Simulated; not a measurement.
# Cu4Sn: one candidate of a structure search

The task: take a trial cell of Cu4Sn to zero force and stress.

Program: an electronic-structure code. Level of theory: DFT PBE, scalar-relativistic, plane waves, PAW. These are calculated values, not measurements.

### 1 The structure to begin with

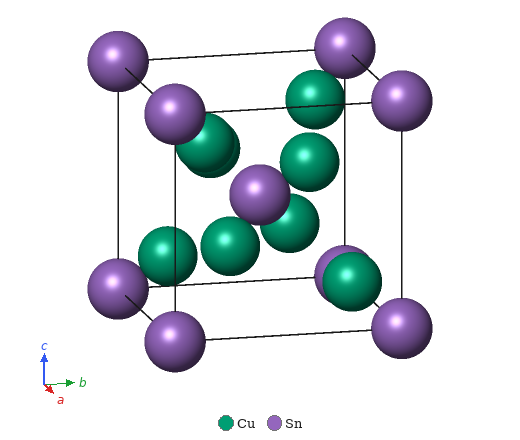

Start, viewed slightly off an axis; copper teal, tin purple. Atoms on the faces are drawn again on the opposite ones. The cell drawn here is the conventional one.

Coordinates:

```cif
data_structure
_symmetry_space_group_name_H-M 'I-43m'
_symmetry_Int_Tables_number 217
_cell_length_a 5.8394
_cell_length_b 5.8394
_cell_length_c 5.8394
_cell_angle_alpha 90.000
_cell_angle_beta 90.000
_cell_angle_gamma 90.000
_cell_volume 199.12
loop_
_atom_site_label
_atom_site_type_symbol
_atom_site_symmetry_multiplicity
_atom_site_Wyckoff_symbol
_atom_site_fract_x
_atom_site_fract_y
_atom_site_fract_z
_atom_site_occupancy
Cu1 Cu 8 c 0.17480 0.17480 0.17480 1
Sn1 Sn 2 a 0.00000 0.00000 0.00000 1
```

A structure generator made this guess: species swapped into a database cell of GeF4 (I-43m, No. 217), with Sn on the Ge sites and Cu on the F sites. Its size is a rough estimate.

### 2 A first look at the guess

Contents of input.yaml:

```yaml
crystal:
  lattice:
    - [-2.91971525, 2.91971525, 2.91971525]
    - [2.91971525, -2.91971525, 2.91971525]
    - [2.91971525, 2.91971525, -2.91971525]
  atoms:
    - { symbol: Cu, position: [0.34959999, 0.34959999, 0.34959999] }
    - { symbol: Cu, position: [0.65040001, 0.0, 0.0] }
    - { symbol: Cu, position: [0.0, 0.0, 0.65040001] }
    - { symbol: Cu, position: [0.0, 0.65040001, 0.0] }
    - { symbol: Sn, position: [0.0, 0.0, 0.0] }
basis:
  ecutwfc: 420
kpoints:
  mp_grid: { grid: [4, 4, 4] }
hamiltonian:
  xc: pbe
scf:
  occupations: { method: gaussian, width: 0.1 }
  lower_state_search: "off"
output:
  forces: true
  stress: true
  eigenvalues: true
```

On the command line:

```
$ dft run input.yaml --threads 1 --pin off --max-ram 2560MiB --backend cpu --events-out ev --progress --plain --runs-dir out
```

The log of the run (excerpt; [...] marks lines left out):

```text
[...]
SCF converged after 9 iterations
Free energy (F): -32499.236816 eV
[...]
E sigma→0 (E₀):  -32499.234341 eV
Entropy (-TS):   -0.004949 eV (-0.990 meV/atom)
Fermi energy:    9.632396 eV
[...]
--- Forces (eV/Å), atoms counted from 1 ---
  atom   1  Cu    14.57549191    14.57549191    14.57549191
  atom   2  Cu    14.57549191   -14.57549191   -14.57549191
  atom   3  Cu   -14.57549191   -14.57549191    14.57549191
  atom   4  Cu   -14.57549191    14.57549191   -14.57549191
  atom   5  Sn    -0.00000000    -0.00000000     0.00000000
[...]
--- Stress (GPa, compression-positive) ---
       87.493865       0.000000       0.000000
       -0.000000      87.493865       0.000000
        0.000000       0.000000      87.493865
  P = ⅓ Tr σ = 87.4939 GPa (874.939 kbar)
--- Band table (eV; the first three rows and the last of 8) ---
[...]
```

Wall time 5.2 s (1 thread of Intel Xeon at 2.70GHz, shared host); peak memory 0.36 GiB.

The probe gives pressure 87.5 GPa, largest force 25.25 eV/Å, gap on this mesh 0.13 eV. A cheap, loose relaxation comes first.

[end of part 1 of 3]
